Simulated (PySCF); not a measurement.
# C3H7NO2: NMR shifts at several levels of theory, part 2 of 2

PySCF 2.14.0. Atoms count from 0. Earlier steps stand in the parts before.

### Step 8. Nuclear shieldings: mPW1PW91/pcSseg-1

The job: settings as JSON, then the geometry in Å.

```
{"job": {"kind": "nmr", "xc": "mPW1PW91", "basis": "pcSseg-1", "pop": false}, "charge": 0, "multiplicity": 1}
C     -1.392705     0.283732     0.560593
C     -0.421603    -0.790801     0.099060
C      0.691813    -0.267158    -0.779513
N      1.597939     0.688079    -0.056261
O      1.792097     0.491221     1.120868
O      2.098052     1.567601    -0.715434
H     -2.211458    -0.154137     1.149626
H     -1.841774     0.816774    -0.292548
H     -0.887968     1.024804     1.198781
H     -0.951667    -1.564176    -0.481052
H      0.028775    -1.297856     0.965591
H      0.336044     0.283268    -1.659903
H      1.359642    -1.073278    -1.120137
```

With the program's defaults for keys left out, this is: GIAO mPW1PW91/pcSseg-1 NMR shielding, non-relativistic, gas phase.

Standard output:

```text
coarse grid: 10832 points
cycle   1  E = -323.2312425440  dE =  1.057e+00  |g| = 1.158e+00  |ddm| = 3.138e+00
cycle   2  E = -322.7474341980  dE =  4.838e-01  |g| = 2.104e+00  |ddm| = 1.688e+00
cycle   3  E = -323.4707777754  dE = -7.233e-01  |g| = 1.067e-01  |ddm| = 1.105e+00
cycle   4  E = -323.4722337456  dE = -1.456e-03  |g| = 7.149e-02  |ddm| = 1.226e-01
cycle   5  E = -323.4732897586  dE = -1.056e-03  |g| = 2.474e-02  |ddm| = 5.850e-02
cycle   6  E = -323.4733853328  dE = -9.557e-05  |g| = 1.009e-02  |ddm| = 2.059e-02
cycle   7  E = -323.4734044441  dE = -1.911e-05  |g| = 1.650e-03  |ddm| = 6.989e-03
cycle   8  E = -323.4734049637  dE = -5.196e-07  |g| = 3.389e-04  |ddm| = 1.633e-03
final grid: 104640 points
cycle   9  E = -323.5316326577  dE = -2.469e-05  |g| = 8.722e-03  |ddm| = 2.068e-02
cycle  10  E = -323.5316101236  dE =  2.253e-05  |g| = 1.434e-02  |ddm| = 1.385e-02
cycle  11  E = -323.5316465019  dE = -3.638e-05  |g| = 1.412e-03  |ddm| = 8.382e-03
cycle  12  E = -323.5316468830  dE = -3.811e-07  |g| = 3.598e-04  |ddm| = 9.995e-04
cycle  13  E = -323.5316468914  dE = -8.429e-09  |g| = 2.971e-04  |ddm| = 3.965e-04
cycle  14  E = -323.5316469079  dE = -1.649e-08  |g| = 3.084e-05  |ddm| = 1.964e-04
cycle  15  E = -323.5316469081  dE = -1.997e-10  |g| = 8.123e-06  |ddm| = 2.833e-05
converged SCF energy = -323.5316469081

GIAO shielding tensors (ppm)
atom      isotropic    diamagn.    paramagn.     s11        s22        s33       span
  0 C      171.151     247.244     -76.093    157.350    170.295    185.809     28.460
  1 C      161.691     247.570     -85.879    154.912    160.987    169.175     14.263
  2 C      106.396     249.015    -142.619     66.929     96.948    155.311     88.382
  3 N     -149.028     311.402    -460.430   -283.877   -216.624     53.418    337.295
  4 O     -318.894     399.086    -717.979   -710.394   -444.256    197.969    908.364
  5 O     -352.758     396.593    -749.350   -744.000   -450.525    136.253    880.253
  6 H       30.188      28.384       1.805     25.778     27.489     37.298     11.520
  7 H       30.629      29.621       1.007     26.558     28.419     36.908     10.350
  8 H       30.186      29.914       0.272     25.812     29.455     35.291      9.480
  9 H       30.019      29.782       0.237     25.517     28.301     36.238     10.721
 10 H       28.986      30.057      -1.071     25.417     26.748     34.794      9.377
 11 H       27.447      30.400      -2.952     24.310     27.427     30.605      6.294
 12 H       27.189      28.776      -1.586     24.389     26.395     30.785      6.396
```

Run time: 9.7 s. Hardware: 1 thread of Arm Neoverse V1, shared host; peak memory 0.72 GiB.

In short: δ C2 77.1, C1 21.9, C0 12.4, N3 413.2, H11 4.00, H9 1.81 ppm (means over like atoms).

### Step 9. Side by side: NMR shifts

Shifts (ppm) of some atoms, chosen among heavy atoms and hydrogens apart, means over like atoms, with basis size and wall time:

| run | C2 | C1 | C0 | H11 | H9 | N3 | O4 | functions | time |
| --- | --- | --- | --- | --- | --- | --- | --- | --- | --- |
| KT2/pcSseg-1 | 75.5 | 23.5 | 12.7 | 4.02 | 1.83 | 376.2 | 617.2 | 137 | 17 s |
| KT3/pcSseg-1 | 74.0 | 24.0 | 13.5 | 3.97 | 1.84 | 370.4 | 616.5 | 137 | 17 s |
| B97-D/pcSseg-1 | 76.5 | 23.9 | 13.4 | 4.04 | 1.85 | 381.3 | 638.4 | 137 | 17 s |
| B3LYP/pcSseg-1 | 78.5 | 23.1 | 12.8 | 4.01 | 1.83 | 416.9 | 674.1 | 137 | 9.6 s |
| PBE0/pcSseg-1 | 77.0 | 21.8 | 12.2 | 4.00 | 1.82 | 411.5 | 667.1 | 137 | 9.4 s |
| mPW1PW91/pcSseg-1 | 77.1 | 21.9 | 12.4 | 4.00 | 1.81 | 413.2 | 669.1 | 137 | 9.7 s |
| measured | 77.4 | 21.2 | 10.8 | 4.28 | 2.01 | – | – | – | – |

Measured: solution, not stated per compound (mostly CDCl3 or CCl4); Pretsch, Buehlmann, Badertscher, Structure Determination of Organic Compounds, 4th ed. (2009).

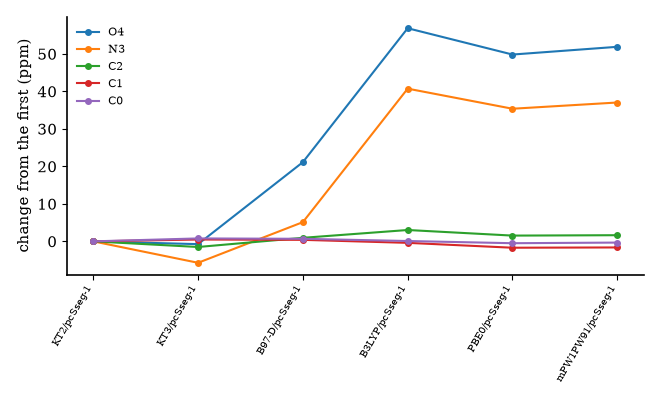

How five of the tabulated atoms move from run to run.

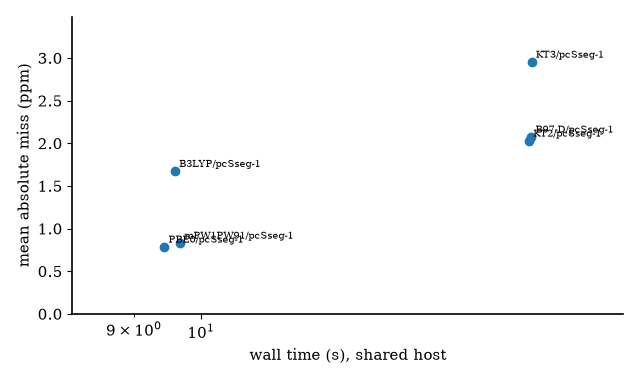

Cost against miss for the 3 measured 13C shifts.

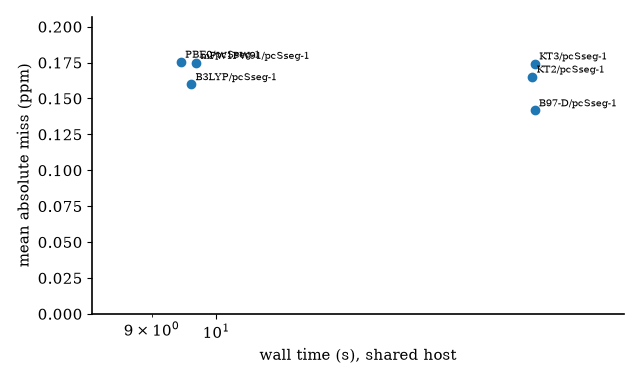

Cost against miss for the 3 measured 1H shifts.

### Step 10. Results

What follows sums up all 2 parts.

```
                                                              quantity                                                                                                      value
                                                           point group                                                                                                         C1
                                  rotational constants (main isotopes)                                                                                       6.65, 2.43, 2.28 GHz
                                 13C shifts against TMS (KT2/pcSseg-1)                                                                                       75.5, 23.5, 12.7 ppm
 1H shifts against TMS (KT2/pcSseg-1, means over atoms taken as alike)                                                                                       4.02, 1.83, 0.98 ppm
                                 15N shifts against NH3 (KT2/pcSseg-1)                                                                                                  376.2 ppm
17O shifts against H2O (KT2/pcSseg-1, means over atoms taken as alike)                                                                                                  617.2 ppm
                              measured, and computed on the same scale  C2 δ 77.4, 75.5; C1 δ 21.2, 23.5; C0 δ 10.8, 12.7; H11 δ 4.28, 4.02; H9 δ 2.01, 1.83; H6 δ 1.03, 0.98 ppm
                                              range of the shift of O4                                                                                         616.5 to 674.1 ppm
```

What this shows: Single values in the summary come from the first run of each kind that ended normally (KT2/pcSseg-1), which need not be the best level. The optimisation took 16 steps and gained 0.122 eV; among the close pairs (by a distance rule), C0–C1 changed most, from 1.491 to 1.520 Å. No frequency check was run at this level, so the end point may be a saddle. H11, H12 (mean) (hydrogen on an sp3 CH2 bonded to N) lies farthest downfield among hydrogen, at 4.02 ppm; its carbon carries N, which withdraws density. At KT2/pcSseg-1: The largest span, 779 ppm, is at O4, O5, where the paramagnetic term is -686 ppm. Against the measured 13C shifts the unscaled results are off by 2.0 ppm on average (signed mean +0.8, 3 signals). 3 measured 1H shifts can be compared: mean absolute error 0.17 ppm, mean signed error -0.17 ppm. Vibration, temperature and solvent are missing from the calculation, and it holds one conformer, so part of the miss against the measured shifts is not the functional's. In ppm, O4 (with its like atoms) moves most: its shift spreads over 57.6 ppm, from 616.5 (KT3/pcSseg-1) to 674.1 (B3LYP/pcSseg-1). For the 3 measured 1H shifts, B97-D/pcSseg-1 misses least (0.14 ppm, 17 s) and PBE0/pcSseg-1 most (0.18 ppm, 9.4 s). One molecule ranks no method: errors cancel, and vibration and temperature are missing from all runs.
